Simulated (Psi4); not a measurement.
**CH7AlSi (SMILES [CH3][AlH][SiH3]) at wB97M-V/cc-pVDZ**

Aim: the energy change on altering one bond length of CH7AlSi at wB97M-V/cc-pVDZ, from 2 runs. 

The calculation is run with Psi4 1.11.

2 further runs of the same task are left out: 2 set aside as unsound or not needed. Runs told in other sessions of the task aren't counted.

### 1 The structure to begin with

CH7AlSi has 10 atoms, charge 0, and is taken as a singlet. As SMILES, `[CH3][AlH][SiH3]`. The coordinates come from a PBE0-D4/def2-TZVP relaxation.

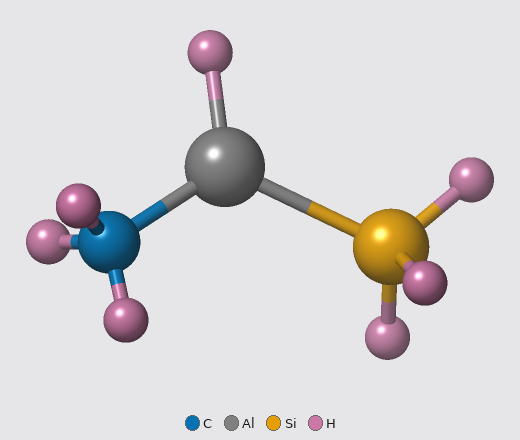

Viewed from a chosen angle; carbon blue, aluminium grey, silicon amber, hydrogen pink.

### 2 A single-point energy at wB97M-V/cc-pVDZ

The input, ch7alsi.in:

```
memory 2200 mb

molecule {
  0 1
  C
  Al 1 r2
  Si 2 r3 1 a3
  H 1 r4 2 a4 3 d4
  H 1 r5 4 a5 2 d5
  H 1 r6 5 a6 4 d6
  H 2 r7 1 a7 5 d7
  H 3 r8 2 a8 7 d8
  H 3 r9 8 a9 2 d9
  H 3 r10 8 a10 9 d10

  r2 = 1.952969
  r3 = 2.461058
  a3 = 120.62121
  r4 = 1.09562
  a4 = 110.45658
  d4 = -123.21111
  r5 = 1.091829
  a5 = 108.03769
  d5 = -124.98245
  r6 = 1.095844
  a6 = 107.92987
  d6 = 114.42292
  r7 = 1.592747
  a7 = 118.94698
  d7 = 178.70084
  r8 = 1.493681
  a8 = 110.93412
  d8 = -121.81422
  r9 = 1.493828
  a9 = 106.27616
  d9 = 120.42919
  r10 = 1.490334
  a10 = 107.20481
  d10 = 114.36293
  symmetry c1
}

set {
  puream true
  e_convergence 1e-09
  d_convergence 1e-08
  scf_type pk
  dft_radial_points 99
  dft_spherical_points 590
}

E, wfn = energy('wb97m-v/cc-pVDZ', return_wfn=True)
```

On the command line:

```bash
$ psi4 ch7alsi.in ch7alsi.out -n 1
```

ch7alsi.out:

```text
[...]
  Running in c1 symmetry.
[...]
  Nuclear repulsion =  127.815672045341344
[...]
  Multiplicity = 1
[...]
  Nalpha       = 20
  Nbeta        = 20
[...]
    Number of basis functions: 85
[...]
   @RKS iter   1:  -573.97635582097678   -7.29628e-01   6.07280e-03 DIIS/ADIIS
[...]
   @RKS iter  10:  -574.12743356484077   -1.86446e-11   7.74515e-09 DIIS
[...]
    Orbital Energies [Eh]
    ---------------------
    Doubly Occupied:
       1A    -66.399160     2A    -56.318572     3A    -10.332456
       4A     -5.428633     5A     -4.292889     6A     -3.742340
       7A     -3.742226     8A     -3.741572     9A     -2.810857
      10A     -2.803689    11A     -2.802697    12A     -0.798532
      13A     -0.640271    14A     -0.500296    15A     -0.493388
      16A     -0.490409    17A     -0.430882    18A     -0.429976
      19A     -0.379965    20A     -0.340393
[...]
  @RKS Final Energy:  -574.12743356484077
   => Energetics <=
    Nuclear Repulsion Energy =            127.8156720453413442
    One-Electron Energy =               -1047.9785395485614572
    Two-Electron Energy =                 381.2639001537216359
    DFT Exchange-Correlation Energy =     -35.3929737774348681
    Empirical Dispersion Energy =           0.0000000000000000
    VV10 Nonlocal Energy =                  0.1645075620927431
    Total Energy =                       -574.1274335648406577
[...]
 Multipole Moments:
 ------------------------------------------------------------------------------------
     Multipole            Electronic (a.u.)      Nuclear  (a.u.)        Total (a.u.)
 ------------------------------------------------------------------------------------
 L = 1.  Multiply by 2.5417464519 to convert [e a0] to [Debye]
 Dipole X            :          0.0172024           -0.0150162            0.0021862
 Dipole Y            :          1.2061208           -0.9957241            0.2103966
 Dipole Z            :          1.9636862           -2.3658568           -0.4021705
 Magnitude           :                                                    0.4538862
[...]
```

It took 6.9 min on 1 thread of Intel Xeon Platinum 8175M at 2.50GHz (Skylake/Cascade Lake), shared host; peak memory 1.4 GiB.

### 3 The distorted shape

The input, ch7alsi_ase.py:

```python
import numpy as np
from ase.calculators.psi4 import Psi4
from ase import Atoms

a = Atoms(['C', 'Al', 'Si', 'H', 'H', 'H', 'H', 'H', 'H', 'H'], positions=[
    [-1.379947, 0.753499, -1.183350],
    [0.457553, 0.095799, -1.111850],
    [1.210153, -1.321001, 0.754450],
    [-1.860747, 0.445599, -2.118450],
    [-2.002147, 0.410399, -0.354350],
    [-1.389547, 1.849299, -1.181350],
    [1.465353, 0.495499, -2.278650],
    [0.383353, -2.561301, 0.850050],
    [1.000200, -0.395000, 2.448500],
    [2.635053, -1.747301, 0.659450],
])
calc = Psi4(atoms=a, method='wb97m-v', basis='cc-pVDZ', memory='2200MB', num_threads=1, charge=0, multiplicity=1, label='psi4-calc', reference='rks')
calc.psi4.set_options({'puream': True, 'e_convergence': 1e-09, 'd_convergence': 1e-08, 'scf_type': 'pk', 'dft_radial_points': 99, 'dft_spherical_points': 590})
a.calc = calc

print(f'energy: {a.get_potential_energy():.6f} eV')
```

On the command line:

```bash
$ python ch7alsi_ase.py
```

psi4-calc.dat:

```text
[...]
  Running in c1 symmetry.
[...]
  Nuclear repulsion =  126.361924282538126
[...]
  Multiplicity = 1
[...]
  Nalpha       = 20
  Nbeta        = 20
[...]
    Number of basis functions: 85
[...]
   @RKS iter   1:  -573.93667994385407   -8.11654e-01   6.09314e-03 DIIS/ADIIS
[...]
   @RKS iter  11:  -574.09244869525628   -1.59162e-12   2.52199e-09 DIIS
[...]
    Orbital Energies [Eh]
    ---------------------
    Doubly Occupied:
       1A    -66.425600     2A    -56.324497     3A    -10.335002
       4A     -5.449679     5A     -4.298584     6A     -3.764307
       7A     -3.763119     8A     -3.762447     9A     -2.816509
      10A     -2.809482    11A     -2.808340    12A     -0.800813
      13A     -0.631615    14A     -0.502835    15A     -0.495572
      16A     -0.493121    17A     -0.437997    18A     -0.392699
      19A     -0.380611    20A     -0.342302
[...]
  @RKS Final Energy:  -574.09244869525628
   => Energetics <=
    Nuclear Repulsion Energy =            126.3619242825381264
    One-Electron Energy =               -1044.8046972336228464
    Two-Electron Energy =                 379.5168796793604429
    DFT Exchange-Correlation Energy =     -35.3310439071305709
    Empirical Dispersion Energy =           0.0000000000000000
    VV10 Nonlocal Energy =                  0.1644884835985221
    Total Energy =                       -574.0924486952563939
[...]
 Multipole Moments:
 ------------------------------------------------------------------------------------
     Multipole            Electronic (a.u.)      Nuclear  (a.u.)        Total (a.u.)
 ------------------------------------------------------------------------------------
 L = 1.  Multiply by 2.5417464519 to convert [e a0] to [Debye]
 Dipole X            :          2.1369606           -2.4642618           -0.3273012
 Dipole Y            :         -0.3975293            0.5252483            0.1277190
 Dipole Z            :         -1.5997920            1.1132986           -0.4864934
 Magnitude           :                                                    0.6000950
[...]
```

On the terminal:

```text
energy: -15621.851235 eV
```

Wall time 9 min (1 thread of Intel Xeon Platinum 8175M at 2.50GHz (Skylake/Cascade Lake), shared host); peak memory 1.5 GiB.

### 4 Summary of results

Level: wB97M-V/cc-pVDZ.

| quantity | value |
| --- | --- |
| first shape: total energy | -574.12743 Eh |
| first shape: dipole moment | 1.15 D |
| first shape: HOMO energy | -9.26 eV |
| first shape: LUMO energy | -0.03 eV |
| first shape: HOMO–LUMO gap | 9.23 eV |
| distorted shape: total energy | -574.09245 Eh |
| distorted shape: dipole moment | 1.53 D |
| distorted shape: HOMO energy | -9.31 eV |
| distorted shape: LUMO energy | -0.23 eV |
| distorted shape: HOMO–LUMO gap | 9.08 eV |
| energy change with the Si3–H9 bond stretched from 1.494 to 1.942 Å | 0.952 eV |

In words: With the Si3–H9 bond stretched from 1.494 to 1.942 Å the energy rises by 0.95 eV (22.0 kcal/mol). The first shape isn't relaxed at this level, so the change isn't measured from a minimum.
